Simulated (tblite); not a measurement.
Geometry relaxation of C$_{4}$H$_{7}$B

System: C$_{4}$H$_{7}$B.
Method: GFN2-xTB geometry optimisation, gas phase (tblite 0.8.0).

It belongs to a series of runs on one base structure; here: H on B replaced by propynyl.

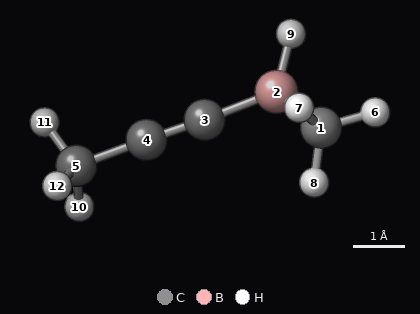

Figure 1. The input geometry (ball-and-stick view, seen at a tilt; atoms are numbered from 1 in the order of the input). Bond lengths as drawn: B–C 1.53 to 1.60 Å, B–H 1.19 Å, C–C 1.22 to 1.48 Å and C–H 1.09 to 1.14 Å.

Summary

| quantity | value |
| --- | --- |
| outcome | converged |
| total energy | −361.7596 eV |
| hardware | 1 CPU thread, shared host |
| peak memory | 0.18 GiB |

Input
```
{"job": {"kind": "relax", "xc": "GFN2-xTB", "basis": "xTB"}, "charge": 0, "multiplicity": 1}
C      2.445100    -0.048100     0.208800
B      1.245600     0.073900    -0.847200
C     -0.170200    -0.009200    -0.273200
C     -1.318800    -0.050500     0.141700
C     -2.702900    -0.118900     0.672200
H      3.422900    -0.189200    -0.289000
H      2.456700     0.953500     0.735900
H      2.204100    -0.854800     0.899700
H      1.512900     0.706900    -1.819500
H     -3.013700    -1.194200     0.650500
H     -3.373500     0.461800    -0.035900
H     -2.707000     0.267900     1.694800
```

The first line tells a small driver script what to run in tblite; the rest is the geometry in Å.

Command:
```bash
OMP_NUM_THREADS=1 python <driver script> task.json out
```

Log
```
step      E/eV     max force
  0    -361.41310    1.552
  1    -361.54319    1.291
  2    -361.62701    3.361
  3    -361.67955    1.967
  4    -361.70469    0.357
  5    -361.71258    0.321
  6    -361.72841    0.450
  7    -361.73304    0.301
  8    -361.73746    0.167
  9    -361.74016    0.177
 10    -361.74299    0.204
 11    -361.74486    0.129
 12    -361.74612    0.117
 13    -361.74711    0.125
 14    -361.74837    0.132
 15    -361.74969    0.123
 16    -361.75052    0.068
 17    -361.75088    0.051
 18    -361.75112    0.053
 19    -361.75139    0.058
 20    -361.75173    0.051
 21    -361.75207    0.048
 22    -361.75236    0.048
 23    -361.75264    0.045
 24    -361.75297    0.048
 25    -361.75337    0.053
 26    -361.75378    0.049
 27    -361.75407    0.041
 28    -361.75423    0.039
 29    -361.75436    0.033
 30    -361.75452    0.035
 31    -361.75469    0.041
 32    -361.75479    0.028
 33    -361.75482    0.014
 34    -361.75484    0.013
 35    -361.75485    0.015
 36    -361.75488    0.018
 37    -361.75490    0.015
 38    -361.75491    0.011
 39    -361.75492    0.011
 40    -361.75494    0.011
 41    -361.75495    0.013
 42    -361.75496    0.011
 43    -361.75497    0.012
 44    -361.75498    0.013
 45    -361.75501    0.018
 46    -361.75505    0.032
 47    -361.75513    0.042
 48    -361.75524    0.038
 49    -361.75533    0.028
 50    -361.75541    0.024
 51    -361.75549    0.029
 52    -361.75558    0.037
 53    -361.75568    0.029
 54    -361.75576    0.023
 55    -361.75585    0.028
 56    -361.75601    0.045
 57    -361.75631    0.065
 58    -361.75671    0.084
 59    -361.75166    0.408
 60    -361.75700    0.036
 61    -361.75708    0.028
 62    -361.75724    0.026
 63    -361.75729    0.027
 64    -361.75747    0.032
 65    -361.75756    0.020
 66    -361.75767    0.022
 67    -361.75773    0.017
 68    -361.75778    0.013
 69    -361.75783    0.017
 70    -361.75787    0.015
 71    -361.75789    0.015
 72    -361.75792    0.016
 73    -361.75797    0.021
 74    -361.75803    0.032
 75    -361.75817    0.033
 76    -361.75840    0.039
 77    -361.75859    0.035
 78    -361.75842    0.120
 79    -361.75881    0.025
 80    -361.75895    0.019
 81    -361.75807    0.200
 82    -361.75922    0.029
 83    -361.75932    0.019
 84    -361.75535    0.335
 85    -361.75939    0.016
 86    -361.75944    0.014
 87    -361.75827    0.197
 88    -361.75952    0.012
 89    -361.75958    0.008
```

Trajectory as extended XYZ (Å, eV, eV/Å), 18 of the 90 frames kept, from step=0 to step=89
```
12
Properties=species:S:1:pos:R:3:forces:R:3 step=0 energy=-361.41310
C     2.4451   -0.0481    0.2088   -0.3760   0.4220  -0.5420
B     1.2456    0.0739   -0.8472   -0.1190   1.3160   0.8140
C    -0.1702   -0.0092   -0.2732   -0.6000  -0.2110  -0.2370
C    -1.3188   -0.0505    0.1417    0.2510  -0.0880  -0.0430
C    -2.7029   -0.1189    0.6722    0.5810  -0.1860  -1.2960
H     3.4229   -0.1892   -0.2890   -0.5000  -0.0050   0.5720
H     2.4567    0.9535    0.7359    0.1000  -1.2270  -0.3570
H     2.2041   -0.8548    0.8997    0.5400   0.2800   0.2350
H     1.5129    0.7069   -1.8195   -0.4340  -0.5780  -0.0150
H    -3.0137   -1.1942    0.6505    0.1600   0.8870   0.1410
H    -3.3735    0.4618   -0.0359    0.6400  -0.5640   1.0420
H    -2.7070    0.2679    1.6948   -0.2430  -0.0470  -0.3150
12
Properties=species:S:1:pos:R:3:forces:R:3 step=5 energy=-361.71258
C     2.4185   -0.0507    0.1892    0.0120   0.0390   0.1200
B     1.2240    0.1695   -0.7998    0.0460   0.1700   0.0110
C    -0.1804   -0.0170   -0.3032   -0.1780   0.0730  -0.0420
C    -1.3093   -0.0592    0.1349    0.1370  -0.0350  -0.0960
C    -2.6627   -0.1252    0.6400   -0.0620  -0.0370  -0.0290
H     3.3966   -0.1927   -0.2620   -0.0510  -0.0690  -0.0760
H     2.4677    0.8955    0.7320    0.0880  -0.0190   0.1650
H     2.2438   -0.8333    0.9174    0.0700  -0.0630   0.1490
H     1.4714    0.6660   -1.8305   -0.2430  -0.0710  -0.1980
H    -3.0046   -1.1588    0.6558    0.0470  -0.1020  -0.0140
H    -3.3458    0.4438    0.0087    0.0590   0.0570  -0.0350
H    -2.7179    0.2613    1.6563    0.0730   0.0560   0.0460
12
Properties=species:S:1:pos:R:3:forces:R:3 step=10 energy=-361.74299
C     2.4172   -0.0395    0.2116   -0.0700   0.0050  -0.0650
B     1.2237    0.2002   -0.7933   -0.1090   0.0210   0.0010
C    -0.1901    0.0104   -0.3204    0.2010   0.0350  -0.0050
C    -1.3116   -0.0670    0.1233   -0.0860   0.0180   0.0240
C    -2.6620   -0.1334    0.6352    0.0860   0.0240   0.0210
H     3.3741   -0.2086   -0.2746    0.0230   0.0180  -0.0040
H     2.5029    0.8869    0.7819    0.0940   0.0050   0.0510
H     2.2576   -0.8346    0.9382   -0.0670   0.0330  -0.0580
H     1.4101    0.6409   -1.8706    0.0140  -0.0950   0.0880
H    -2.9938   -1.1707    0.6529   -0.0360  -0.0150   0.0000
H    -3.3303    0.4496    0.0034   -0.0610  -0.0130  -0.0250
H    -2.6968    0.2651    1.6510    0.0100  -0.0350  -0.0290
12
Properties=species:S:1:pos:R:3:forces:R:3 step=16 energy=-361.75052
C     2.4162   -0.0237    0.2113    0.0420   0.0070   0.0250
B     1.2203    0.2187   -0.7839    0.0170  -0.0150  -0.0010
C    -0.1827    0.0283   -0.3020   -0.0520   0.0330   0.0280
C    -1.3135   -0.0595    0.1169   -0.0180   0.0040   0.0080
C    -2.6609   -0.1359    0.6301   -0.0250  -0.0110   0.0060
H     3.3663   -0.2077   -0.2841    0.0060  -0.0330   0.0010
H     2.5471    0.8801    0.8087   -0.0020   0.0200   0.0030
H     2.2288   -0.8278    0.9202    0.0140  -0.0080  -0.0160
H     1.4007    0.6020   -1.8761    0.0320   0.0080  -0.0590
H    -2.9959   -1.1738    0.6501    0.0250   0.0120  -0.0090
H    -3.3398    0.4410   -0.0001    0.0050  -0.0140   0.0370
H    -2.6855    0.2576    1.6476   -0.0440  -0.0040  -0.0220
12
Properties=species:S:1:pos:R:3:forces:R:3 step=21 energy=-361.75207
C     2.4211   -0.0199    0.2115   -0.0140  -0.0130  -0.0140
B     1.2212    0.2224   -0.7845    0.0170   0.0080  -0.0010
C    -0.1843    0.0431   -0.2943    0.0040   0.0290  -0.0200
C    -1.3169   -0.0538    0.1189    0.0310   0.0360   0.0080
C    -2.6647   -0.1383    0.6308   -0.0050   0.0050  -0.0020
H     3.3693   -0.2157   -0.2843   -0.0110   0.0160   0.0020
H     2.5556    0.8826    0.8121    0.0040  -0.0330  -0.0240
H     2.2281   -0.8284    0.9138    0.0080   0.0120   0.0190
H     1.4092    0.5919   -1.8846   -0.0170  -0.0230   0.0330
H    -2.9916   -1.1775    0.6469    0.0040  -0.0200  -0.0050
H    -3.3468    0.4376    0.0059   -0.0160  -0.0040  -0.0310
H    -2.6991    0.2553    1.6465   -0.0050  -0.0110   0.0350
12
Properties=species:S:1:pos:R:3:forces:R:3 step=26 energy=-361.75378
C     2.4237   -0.0212    0.2095    0.0010  -0.0120   0.0110
B     1.2234    0.2303   -0.7816   -0.0470  -0.0110   0.0100
C    -0.1864    0.0794   -0.2907    0.0080  -0.0040   0.0290
C    -1.3164   -0.0299    0.1272   -0.0400   0.0130   0.0160
C    -2.6684   -0.1395    0.6310    0.0220   0.0070   0.0020
H     3.3687   -0.2223   -0.2881    0.0090  -0.0130  -0.0280
H     2.5723    0.8755    0.8120   -0.0130   0.0390   0.0010
H     2.2294   -0.8258    0.9151   -0.0110  -0.0240   0.0140
H     1.4105    0.5670   -1.8900    0.0050   0.0080  -0.0130
H    -2.9795   -1.1854    0.6390    0.0380   0.0240  -0.0170
H    -3.3582    0.4271    0.0034    0.0240  -0.0160   0.0070
H    -2.7179    0.2440    1.6519    0.0050  -0.0120  -0.0320
12
Properties=species:S:1:pos:R:3:forces:R:3 step=31 energy=-361.75469
C     2.4234   -0.0245    0.2095    0.0050   0.0050   0.0000
B     1.2199    0.2305   -0.7791    0.0400  -0.0030   0.0060
C    -0.1867    0.0942   -0.2809   -0.0050  -0.0050   0.0070
C    -1.3178   -0.0134    0.1337    0.0260   0.0010  -0.0050
C    -2.6678   -0.1383    0.6310   -0.0180  -0.0030  -0.0030
H     3.3663   -0.2286   -0.2938   -0.0250  -0.0030   0.0090
H     2.5728    0.8780    0.8062   -0.0030  -0.0210  -0.0120
H     2.2303   -0.8280    0.9185   -0.0010   0.0210  -0.0100
H     1.4116    0.5585   -1.8903   -0.0190   0.0020   0.0050
H    -2.9630   -1.1877    0.6301    0.0090  -0.0140  -0.0050
H    -3.3602    0.4207    0.0016   -0.0090   0.0100  -0.0060
H    -2.7277    0.2380    1.6522   -0.0020   0.0090   0.0140
12
Properties=species:S:1:pos:R:3:forces:R:3 step=37 energy=-361.75490
C     2.4244   -0.0247    0.2091   -0.0060   0.0000  -0.0030
B     1.2215    0.2307   -0.7776   -0.0120   0.0070  -0.0060
C    -0.1849    0.0975   -0.2768    0.0050  -0.0040   0.0020
C    -1.3166   -0.0092    0.1359   -0.0050   0.0030   0.0000
C    -2.6681   -0.1380    0.6302    0.0040   0.0000   0.0020
H     3.3649   -0.2326   -0.2950    0.0050  -0.0060   0.0050
H     2.5753    0.8771    0.8048    0.0090   0.0060  -0.0040
H     2.2281   -0.8252    0.9194    0.0020  -0.0040   0.0030
H     1.4061    0.5566   -1.8906   -0.0010   0.0020   0.0030
H    -2.9563   -1.1897    0.6264   -0.0040   0.0010  -0.0010
H    -3.3620    0.4200    0.0008    0.0040  -0.0030  -0.0040
H    -2.7312    0.2369    1.6522   -0.0020  -0.0020   0.0010
12
Properties=species:S:1:pos:R:3:forces:R:3 step=42 energy=-361.75496
C     2.4248   -0.0249    0.2084    0.0040   0.0000   0.0020
B     1.2209    0.2320   -0.7776    0.0060  -0.0020   0.0070
C    -0.1842    0.0976   -0.2742   -0.0040   0.0040  -0.0010
C    -1.3166   -0.0070    0.1374    0.0020  -0.0060   0.0020
C    -2.6682   -0.1380    0.6302   -0.0030  -0.0020  -0.0010
H     3.3659   -0.2369   -0.2935   -0.0070  -0.0050  -0.0070
H     2.5796    0.8780    0.8017    0.0010   0.0010  -0.0030
H     2.2269   -0.8237    0.9206   -0.0010   0.0050   0.0010
H     1.4028    0.5580   -1.8907    0.0040   0.0030   0.0010
H    -2.9549   -1.1901    0.6246   -0.0020  -0.0010   0.0020
H    -3.3617    0.4187   -0.0006    0.0010   0.0020  -0.0010
H    -2.7341    0.2357    1.6524    0.0000  -0.0010  -0.0010
12
Properties=species:S:1:pos:R:3:forces:R:3 step=47 energy=-361.75513
C     2.4272   -0.0256    0.2080   -0.0160  -0.0030  -0.0110
B     1.2216    0.2341   -0.7739   -0.0310   0.0150  -0.0240
C    -0.1841    0.0980   -0.2706    0.0130  -0.0040   0.0040
C    -1.3156   -0.0106    0.1425   -0.0050  -0.0010  -0.0050
C    -2.6700   -0.1401    0.6293    0.0150   0.0000   0.0000
H     3.3629   -0.2527   -0.2963    0.0090   0.0030  -0.0120
H     2.5920    0.8832    0.7892    0.0120  -0.0040   0.0060
H     2.2242   -0.8157    0.9275    0.0010  -0.0010   0.0260
H     1.3993    0.5689   -1.8860    0.0090  -0.0050   0.0190
H    -2.9587   -1.1915    0.6234   -0.0020  -0.0020  -0.0050
H    -3.3581    0.4182   -0.0060   -0.0030  -0.0020   0.0110
H    -2.7394    0.2332    1.6516   -0.0030   0.0050  -0.0080
12
Properties=species:S:1:pos:R:3:forces:R:3 step=52 energy=-361.75558
C     2.4297   -0.0277    0.2056    0.0130   0.0000   0.0130
B     1.2182    0.2461   -0.7655    0.0250  -0.0190   0.0200
C    -0.1834    0.1059   -0.2566   -0.0130  -0.0080  -0.0070
C    -1.3148   -0.0135    0.1529   -0.0070   0.0070  -0.0080
C    -2.6726   -0.1464    0.6268   -0.0170   0.0010  -0.0010
H     3.3513   -0.2914   -0.3088   -0.0170   0.0000   0.0030
H     2.6319    0.8903    0.7610    0.0070  -0.0040  -0.0050
H     2.2180   -0.7931    0.9499    0.0060   0.0090  -0.0070
H     1.3944    0.5864   -1.8745    0.0040   0.0140  -0.0170
H    -2.9629   -1.1975    0.6157    0.0090   0.0000  -0.0020
H    -3.3531    0.4133   -0.0155   -0.0150  -0.0020   0.0040
H    -2.7555    0.2269    1.6477    0.0060   0.0000   0.0070
12
Properties=species:S:1:pos:R:3:forces:R:3 step=58 energy=-361.75671
C     2.4431   -0.0308    0.2073   -0.0230   0.0060  -0.0360
B     1.2164    0.2674   -0.7351   -0.0600   0.0410  -0.0420
C    -0.1877    0.1033   -0.2343    0.0220   0.0050   0.0000
C    -1.3222   -0.0183    0.1673   -0.0080   0.0060  -0.0250
C    -2.6882   -0.1592    0.6181    0.0220  -0.0020  -0.0020
H     3.3034   -0.4108   -0.3378    0.0400  -0.0130   0.0050
H     2.7580    0.9080    0.6652    0.0090   0.0050   0.0030
H     2.2161   -0.7167    1.0184   -0.0020  -0.0200   0.0400
H     1.3868    0.6612   -1.8312   -0.0050  -0.0230   0.0530
H    -2.9713   -1.2117    0.5960    0.0020  -0.0130   0.0090
H    -3.3604    0.3981   -0.0345   -0.0150   0.0110   0.0020
H    -2.7926    0.2089    1.6392    0.0170  -0.0030  -0.0080
12
Properties=species:S:1:pos:R:3:forces:R:3 step=63 energy=-361.75729
C     2.4453   -0.0304    0.2075    0.0150  -0.0070   0.0050
B     1.2128    0.2778   -0.7264    0.0190  -0.0100   0.0150
C    -0.1897    0.1025   -0.2302   -0.0080   0.0230   0.0110
C    -1.3273   -0.0162    0.1631   -0.0030  -0.0030  -0.0150
C    -2.6920   -0.1623    0.6140   -0.0100  -0.0080  -0.0020
H     3.2890   -0.4427   -0.3434   -0.0080  -0.0020   0.0160
H     2.7961    0.9084    0.6408   -0.0150  -0.0110  -0.0150
H     2.2183   -0.6951    1.0383   -0.0060   0.0090  -0.0080
H     1.3847    0.6770   -1.8169   -0.0020   0.0110  -0.0150
H    -2.9703   -1.2164    0.5917   -0.0010  -0.0050   0.0040
H    -3.3688    0.3934   -0.0357    0.0000   0.0010   0.0030
H    -2.7968    0.2033    1.6359    0.0180   0.0010  -0.0010
12
Properties=species:S:1:pos:R:3:forces:R:3 step=68 energy=-361.75778
C     2.4481   -0.0337    0.2076   -0.0040   0.0030   0.0060
B     1.2126    0.2846   -0.7184    0.0050   0.0010  -0.0050
C    -0.1909    0.1137   -0.2224    0.0050  -0.0020  -0.0060
C    -1.3325   -0.0148    0.1557    0.0100   0.0010   0.0090
C    -2.6954   -0.1674    0.6098    0.0040   0.0020   0.0000
H     3.2784   -0.4733   -0.3421   -0.0100  -0.0060   0.0010
H     2.8211    0.9080    0.6141   -0.0020   0.0000   0.0010
H     2.2176   -0.6755    1.0545   -0.0070   0.0000   0.0010
H     1.3820    0.6935   -1.8062    0.0060   0.0050  -0.0110
H    -2.9700   -1.2225    0.5896   -0.0030   0.0050  -0.0050
H    -3.3757    0.3888   -0.0358   -0.0070  -0.0100   0.0020
H    -2.7940    0.1979    1.6323    0.0030   0.0000   0.0050
12
Properties=species:S:1:pos:R:3:forces:R:3 step=73 energy=-361.75797
C     2.4496   -0.0334    0.2093   -0.0120  -0.0010  -0.0070
B     1.2131    0.2933   -0.7123   -0.0140   0.0100  -0.0120
C    -0.1909    0.1167   -0.2189   -0.0050   0.0010  -0.0050
C    -1.3330   -0.0143    0.1574   -0.0040   0.0010  -0.0050
C    -2.6973   -0.1710    0.6074    0.0060  -0.0020   0.0050
H     3.2586   -0.5065   -0.3442    0.0070  -0.0020   0.0050
H     2.8529    0.9071    0.5886    0.0040  -0.0050   0.0020
H     2.2158   -0.6528    1.0718   -0.0110   0.0050   0.0020
H     1.3826    0.7125   -1.7972    0.0050  -0.0040   0.0100
H    -2.9709   -1.2262    0.5841    0.0120  -0.0080   0.0070
H    -3.3812    0.3813   -0.0378    0.0150   0.0100  -0.0010
H    -2.7981    0.1925    1.6306   -0.0020  -0.0040  -0.0020
12
Properties=species:S:1:pos:R:3:forces:R:3 step=79 energy=-361.75881
C     2.4444   -0.0330    0.2105    0.0090   0.0050   0.0140
B     1.2106    0.3250   -0.7036    0.0180  -0.0100   0.0080
C    -0.1934    0.1383   -0.2157    0.0070   0.0040  -0.0150
C    -1.3327   -0.0097    0.1622    0.0030  -0.0010  -0.0250
C    -2.6968   -0.1849    0.6039    0.0050  -0.0010   0.0020
H     3.1978   -0.6020   -0.3329   -0.0150   0.0070  -0.0010
H     2.9352    0.8907    0.5204    0.0030   0.0070  -0.0120
H     2.1909   -0.5808    1.1145   -0.0180  -0.0140   0.0020
H     1.3881    0.7622   -1.7794   -0.0040   0.0030  -0.0020
H    -2.9568   -1.2436    0.5741    0.0030   0.0040   0.0040
H    -3.3814    0.3647   -0.0433    0.0050  -0.0040   0.0140
H    -2.8046    0.1723    1.6281   -0.0180   0.0000   0.0090
12
Properties=species:S:1:pos:R:3:forces:R:3 step=84 energy=-361.75535
C     2.4296   -0.0274    0.2220    0.2510  -0.0080  -0.0220
B     1.2132    0.3750   -0.6974    0.0120   0.0020  -0.0110
C    -0.1965    0.1690   -0.2358   -0.0200  -0.0120   0.0190
C    -1.3311   -0.0029    0.1469    0.0110   0.0090   0.0260
C    -2.6875   -0.2062    0.6016   -0.0010   0.0000  -0.0120
H     3.0800   -0.7445   -0.3008   -0.1840   0.2020   0.1770
H     3.0598    0.8526    0.4201   -0.1850  -0.2790  -0.0170
H     2.1384   -0.4668    1.1782    0.1020   0.0840  -0.1330
H     1.4087    0.8426   -1.7569    0.0050   0.0030  -0.0040
H    -2.9267   -1.2697    0.5667   -0.0030   0.0100  -0.0040
H    -3.3864    0.3363   -0.0353   -0.0200  -0.0090  -0.0060
H    -2.8003    0.1411    1.6294    0.0310  -0.0030  -0.0110
12
Properties=species:S:1:pos:R:3:forces:R:3 step=89 energy=-361.75958
C     2.4361   -0.0304    0.2167   -0.0030  -0.0010   0.0000
B     1.2124    0.3493   -0.7019   -0.0020   0.0020  -0.0020
C    -0.1950    0.1528   -0.2285    0.0030  -0.0010  -0.0020
C    -1.3319   -0.0061    0.1523   -0.0020   0.0030   0.0040
C    -2.6913   -0.1951    0.6030    0.0000   0.0010  -0.0010
H     3.1383   -0.6713   -0.3151    0.0020  -0.0080  -0.0010
H     2.9943    0.8708    0.4721   -0.0020   0.0020   0.0040
H     2.1635   -0.5247    1.1459    0.0000   0.0030  -0.0010
H     1.4001    0.8027   -1.7691    0.0030   0.0010  -0.0010
H    -2.9409   -1.2562    0.5716   -0.0010   0.0010  -0.0010
H    -3.3851    0.3504   -0.0373   -0.0050  -0.0040   0.0010
H    -2.7995    0.1571    1.6292    0.0060  -0.0010   0.0000
```

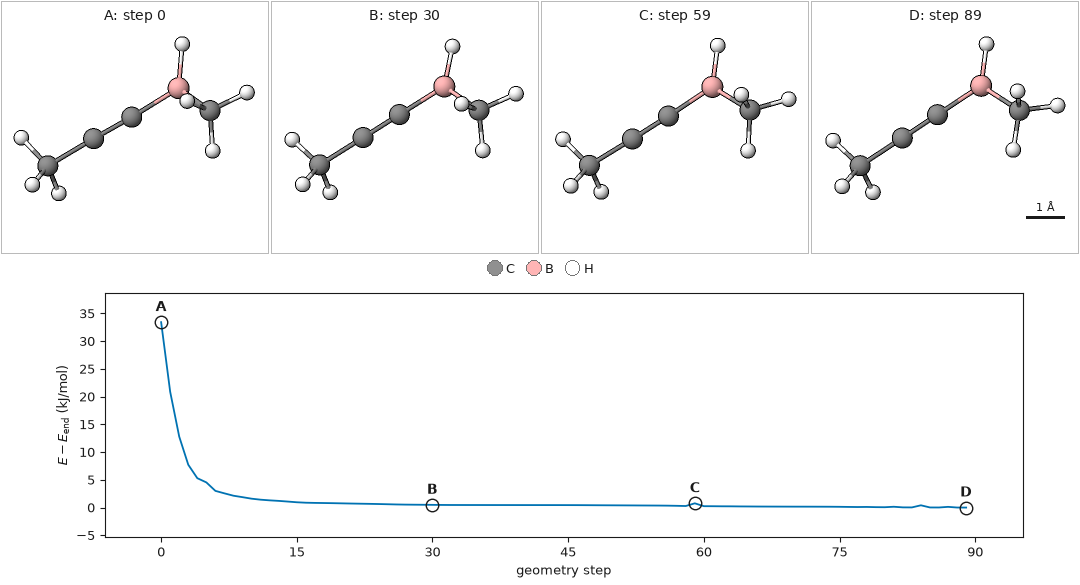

Figure 2. Frames of the relaxation (ball-and-stick view, seen at a tilt) above the curves, on which the letters mark them (steps are counted from 0).

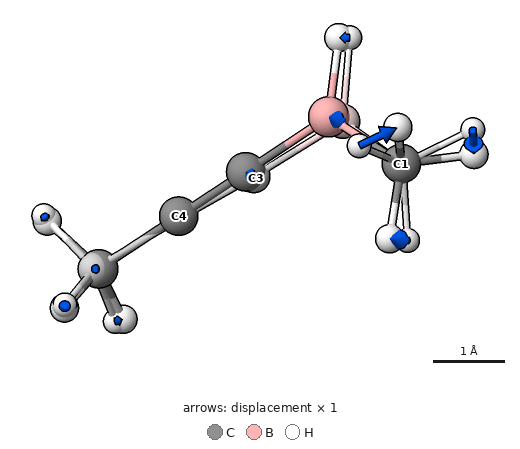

Figure 3. Start (faint) and end (solid) with the displacements as blue arrows, at true length (ball-and-stick view, seen at a tilt). The two geometries are laid on each other by the best rigid fit. After 89 geometry steps the energy has fallen by 33.4 kJ/mol. The largest force component goes from 1.3 to 0.008 eV/Å. The largest move after the best rigid fit is that of H7, 0.61 Å. Largest moves by element: H 0.61 Å, B 0.31 Å, C 0.17 Å. Among the contacts that change: C5–H11 1.135 → 1.090 Å, C1–H7 1.132 → 1.090 Å, C4–C5 1.484 → 1.445 Å, B2–C3 1.530 → 1.498 Å. Among the angles that change: B2–C1–H8 108.0° → 114.4°, C1–B2–H9 114.2° → 119.9°, B2–C1–H7 104.3° → 109.6°. (Atoms are counted from 1 in the order of the input.)

Time and hardware: the GFN2-xTB geometry optimisation behind this (12 atoms in its input) took 0.48 s (wall time) on one thread of Arm Neoverse N1. The machine was shared with other jobs.
